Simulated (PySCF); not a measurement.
## Run report: C2H7SSi, excited-state calculation

- system: C2H7SSi, multiplicity 2, SMILES C[CH]S[SiH3]
- method: CIS/cc-pVDZ, UHF (PySCF 2.14.0)

The geometry comes from this level: GFN2-xTB.

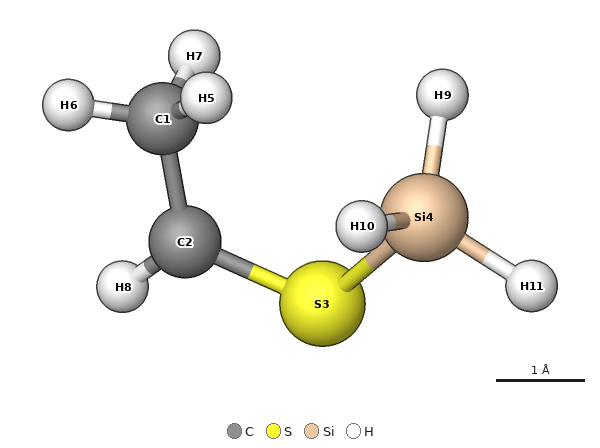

Fig. 1: The structure as given in the input (ball-and-stick view, seen at a tilt; atoms are numbered from 1 in the order of the input). Bond lengths as drawn: C–C 1.48 Å, C–H 1.08 to 1.10 Å, C–S 1.72 Å, H–Si 1.45 to 1.46 Å and S–Si 2.16 Å.

### Key numbers

```csv
quantity,value
outcome,converged
total energy,−766.249801 hartree
basis functions,99
⟨S²⟩,0.766
lowest excitation,5.50 eV
hardware,"1 thread of Arm Neoverse V1, 24 GiB of memory available, shared host"
wall time,32 s
peak memory,0.3 GiB
```

### Input (calc.py)
```python
# C[CH]S[SiH3]
from pyscf import gto, tdscf

mol = gto.Mole()
mol.atom = 'start.xyz'
mol.charge = 0
mol.spin = 1
mol.basis = 'cc-pvdz'
mol.max_memory = 1860
mol.verbose = 3
mol.build()

hf = mol.UHF()
hf.conv_tol = 1e-10
hf.kernel()
if not hf.converged:
    hf = hf.newton().run(hf.mo_coeff, hf.mo_occ)

etot = hf.e_tot
print(f'total energy: {etot:.8f} hartree')

td = tdscf.TDA(hf)
td.nstates = 1
td.kernel()
td.analyze()
roots = td.e * 27.211386
osc = td.oscillator_strength()
print('state   eV      nm      f')
for i, (w, f) in enumerate(zip(roots, osc), 1):
    print('%3d %9.4f %8.1f %9.5f' % (i, w, 1239.842 / w, f))
```

### File start.xyz
```
11

C     -0.787310     1.145530     0.607440
C     -1.355840    -0.193320     0.335240
S     -0.656650    -1.324290    -0.750380
Si     1.474060    -0.975200    -0.680220
H      0.275630     1.082300     0.851410
H     -1.313020     1.602720     1.444240
H     -0.882700     1.817620    -0.254740
H     -2.404410    -0.367180     0.497560
H      1.764740     0.327370    -1.269720
H      1.923020    -1.036850     0.706210
H      1.962480    -2.078710    -1.487040
```

Command:
```bash
OMP_NUM_THREADS=1 python calc.py
```

### The program's output
```
WARN: HOMO -0.0693005500391672 >= LUMO -0.0693005500391672

converged SCF energy = -766.249800733992  <S^2> = 0.7661381  2S+1 = 2.0160735
total energy: -766.24980073 hartree
Excitation energies (eV)
[5.49581269]

** Excitation energies and oscillator strengths **
state   eV      nm      f
  1    5.4958    225.6   0.00315
```

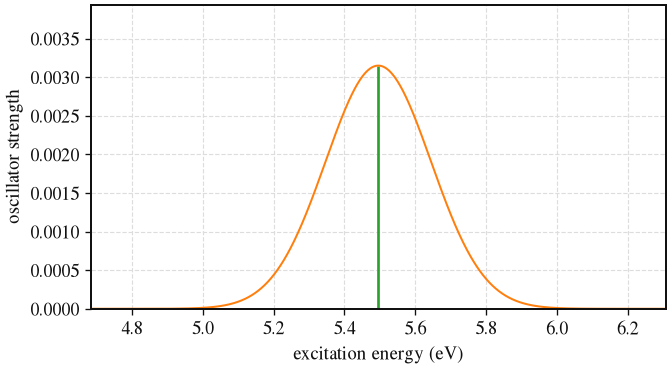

Fig. 2: Computed excitations as sticks (degenerate states added up, dark ones marked on the axis), with a Gaussian envelope of 0.35 eV full width at half maximum, scaled to the tallest. Of the 1 states the lowest lies at 5.50 eV (f = 0.003); the strongest line is at 5.50 eV, or 226 nm (f = 0.003).
